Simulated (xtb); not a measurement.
## Energy and gradient calculation of Sn₂H₆O (charge +1)

The run: energy and gradient calculation of Sn₂H₆O ((H3Sn)2O), charge +1, multiplicity 2. Method and program: GFN0-xTB (xtb 6.7.1).

The geometry is that of the parent species in another charge or spin state. The geometry comes from this level: GFN2-xTB.

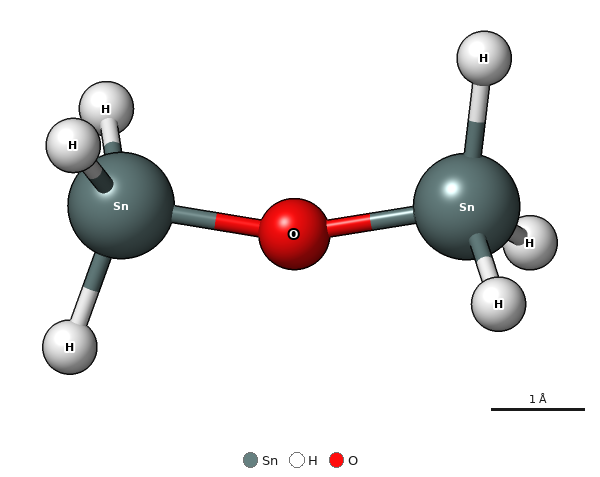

*The structure (ball-and-stick view, seen on its broad side). Sticks mark near contacts.*

Bond lengths as drawn: H–Sn 1.65 to 1.66 Å and O–Sn 1.91 Å.

### Summary

| quantity | value |
| --- | --- |
| outcome | converged |
| electrons treated | 19 |
| total energy | −9.646242 hartree |
| dispersion energy | −0.001585 hartree |
| basis functions | 36 |
| largest force | 0.474 eV/Å |
| hardware | 1 thread of Intel Xeon (Granite Rapids), 192 GiB of memory available, shared host |
| peak memory | 0.07 GiB |

### The input (coord)
```
$coord angs
    -0.2461900     1.7963100     0.4996200  Sn
    -1.7408900     2.2541800    -0.0444400  H
    -0.1719900     1.5960700     2.1490200  H
     1.0108100     2.6744600    -0.1220300  H
     0.0037600     0.0834500    -0.2970700  O
     0.2460000    -1.7948300    -0.5035400  Sn
    -1.1072300    -2.5069100     0.1432900  H
     1.6381900    -2.1722800     0.3202300  H
     0.3675200    -1.9304500    -2.1450800  H
$end
```

Command:
```bash
xtb coord --gfn 0 --grad --chrg 1 --uhf 1 | tee coord.out
```

### Output
```
* xtb version 6.7.1
   ID    Z sym.   atoms
    1   50 Sn     1, 6
    2    1 H      2-4, 7-9
    3    8 O      5

           -------------------------------------------------
          |                Calculation Setup                |
           -------------------------------------------------

          program call               : xtb coord --gfn 0 --grad --chrg 1 --uhf 1
          coordinate file            : coord
          omp threads                :                     1

           -------------------------------------------------
          |                 G F N 0 - x T B                 |
           -------------------------------------------------

      * Hamiltonian:
        H0-scaling (s, p, d)           2.000000    2.486800    2.270000
        zeta-weighting                 1.000000
      * Dispersion:
        s8                             2.850000
        a1                             0.800000
        a2                             4.600000
        s9                             0.000000
      * Repulsion:
        kExp                           1.500000
        rExp                           1.000000
      * Coulomb:
        alpha                          0.000000
        third order                    atomic
        anisotropic                    false
      * Polar bond correction:
        rad-shift                      0.053700
        strength                      -0.012900
        en-exp                         3.484700
        en-scale                       0.509700

          ...................................................
          :                      SETUP                      :
          :.................................................:
          :  # basis functions                  36          :
          :  # atomic orbitals                  34          :
          :  # shells                           20          :
          :  # electrons                        19          :
          :  electronic temp.          300.0000000     K    :
          :  accuracy                    1.0000000          :
          :  -> integral cutoff          0.2500000E+02      :
          :  -> integral neglect         0.1000000E-07      :
          ...................................................
  Checking positiv definite overlap ...  done.

         #    Occupation            Energy/Eh            Energy/eV
      -------------------------------------------------------------
         1        2.0000           -0.8181352             -22.2626
       ...           ...                  ...                  ...
         4        2.0000           -0.5260840             -14.3155
         5        2.0000           -0.5259425             -14.3116
         6        2.0000           -0.5194674             -14.1354
         7        2.0000           -0.5187960             -14.1172
         8        2.0000           -0.4840011             -13.1703
         9        1.7203           -0.4362090             -11.8699
        10        1.2797           -0.4344115             -11.8209 (HOMO)
        11                         -0.1972018              -5.3661 (LUMO)
        12                         -0.1894039              -5.1539
        13                         -0.1675476              -4.5592
        14                         -0.1502122              -4.0875
        15                         -0.1477872              -4.0215
       ...                                ...                  ...
        34                          1.1484832              31.2518
      -------------------------------------------------------------
                  HL-Gap            0.2372097 Eh            6.4548 eV
             Fermi-level            0.0000000 Eh            0.0000 eV

 EHT (total)                   0 d,  0 h,  0 min,  0.002 sec
 EHT setup                      ...        0 min,  0.000 sec (  2.718%)
 Coordination number            ...        0 min,  0.000 sec (  1.304%)
 EEQ model density              ...        0 min,  0.000 sec (  1.301%)
 D4 Dispersion                  ...        0 min,  0.000 sec (  4.395%)
 Integral evaluation            ...        0 min,  0.001 sec ( 29.538%)
 Cholesky factorization         ...        0 min,  0.000 sec (  1.484%)
 Zeroth order Hamiltonian       ...        0 min,  0.000 sec ( 11.019%)
 Gradient calculation           ...        0 min,  0.001 sec ( 44.974%)

         :::::::::::::::::::::::::::::::::::::::::::::::::::::
         ::                     SUMMARY                     ::
         :::::::::::::::::::::::::::::::::::::::::::::::::::::
         :: total energy              -9.646241988713 Eh    ::
         :: gradient norm              0.015320208407 Eh/a0 ::
         :: HOMO-LUMO gap              6.454804502320 eV    ::
         ::.................................................::
         :: H0 energy                -10.974237836670 Eh    ::
         :: repulsion energy           0.052762526064 Eh    ::
         :: electrostat energy         1.276818283013 Eh    ::
         :: -> Gsolv                   0.000000000000 Eh    ::
         ::    -> Gsasa                0.000000000000 Eh    ::
         ::    -> Gshift               0.000000000000 Eh    ::
         :: dispersion energy         -0.001584961120 Eh    ::
         :: short-range corr.          0.000000000000 Eh    ::
         :: add. restraining           0.000000000000 Eh    ::
         :: total charge               1.000000000000 e     ::
         :::::::::::::::::::::::::::::::::::::::::::::::::::::

           -------------------------------------------------
          |                Property Printout                |
           -------------------------------------------------

    * Orbital Energies and Occupations

         #    Occupation            Energy/Eh            Energy/eV
      -------------------------------------------------------------
         1        2.0000           -0.8181352             -22.2626
         2        2.0000           -0.8053480             -21.9146
         3        2.0000           -0.6356183             -17.2961
         4        2.0000           -0.5260840             -14.3155
         5        2.0000           -0.5259425             -14.3116
         6        2.0000           -0.5194674             -14.1354
         7        2.0000           -0.5187960             -14.1172
         8        2.0000           -0.4840011             -13.1703
         9        1.7203           -0.4362090             -11.8699
        10        1.2797           -0.4344115             -11.8209 (HOMO)
        11                         -0.1972018              -5.3661 (LUMO)
        12                         -0.1894039              -5.1539
        13                         -0.1675476              -4.5592
        14                         -0.1502122              -4.0875
        15                         -0.1477872              -4.0215
        16                         -0.1340128              -3.6467
        17                         -0.1330511              -3.6205
        18                         -0.1107906              -3.0148
        19                         -0.1102759              -3.0008
        20                         -0.1045030              -2.8437
        21                         -0.1041158              -2.8331
       ...                                ...                  ...
        34                          1.1484832              31.2518
      -------------------------------------------------------------
                  HL-Gap            0.2372097 Eh            6.4548 eV
             Fermi-level            0.0000000 Eh            0.0000 eV

     #   Z          covCN         q      C6AA      α(0)
     1  50 Sn       3.680     0.647   301.647    31.678
     2   1 H        0.935     0.038     2.478     2.461
     3   1 H        0.934     0.027     2.626     2.534
     4   1 H        0.935     0.039     2.463     2.454
     5   8 O        1.550    -0.502    22.854     6.462
     6  50 Sn       3.680     0.648   301.642    31.678
     7   1 H        0.934     0.031     2.571     2.507
     8   1 H        0.934     0.031     2.573     2.508
     9   1 H        0.936     0.042     2.422     2.433

 Mol. C6AA /au·bohr⁶  :       2384.252135
 Mol. C8AA /au·bohr⁸  :     195982.302281
 Mol. α(0) /au        :         84.714108

Wiberg/Mayer (AO) data.
largest (>0.10) Wiberg bond orders for each atom

 ---------------------------------------------------------------------------
     #   Z sym  total        # sym  WBO       # sym  WBO       # sym  WBO
 ---------------------------------------------------------------------------
     1  50 Sn   3.136 --     5 O    0.858     3 H    0.775     4 H    0.774
                             2 H    0.774
     2   1 H    0.983 --     1 Sn   0.774
     3   1 H    0.977 --     1 Sn   0.775
     4   1 H    0.984 --     1 Sn   0.774
     5   8 O    2.112 --     1 Sn   0.858     6 Sn   0.856
     6  50 Sn   3.135 --     5 O    0.856     9 H    0.779     8 H    0.773
                             7 H    0.772
     7   1 H    0.979 --     6 Sn   0.772
     8   1 H    0.979 --     6 Sn   0.773
     9   1 H    0.986 --     6 Sn   0.779
 ---------------------------------------------------------------------------

Topologies differ in total number of bonds
Writing topology from bond orders to xtbtopo.mol

 dipole moment from electron density (au)
     X       Y       Z
  -0.0126   0.0494  -0.1455  total (Debye):    0.392

           -------------------------------------------------
          | TOTAL ENERGY               -9.646241988713 Eh   |
          | GRADIENT NORM               0.015320208407 Eh/α |
          | HOMO-LUMO GAP               6.454804502320 eV   |
           -------------------------------------------------

------------------------------------------------------------------------
------------------------------------------------------------------------
 total:
 *  cpu-time:     0 d,  0 h,  0 min,  0.008 sec
 * ratio c/w:     1.000 speedup
 SCF:
 *  cpu-time:     0 d,  0 h,  0 min,  0.002 sec
 * ratio c/w:     0.999 speedup
```

### Standard error
```
normal termination of xtb
```
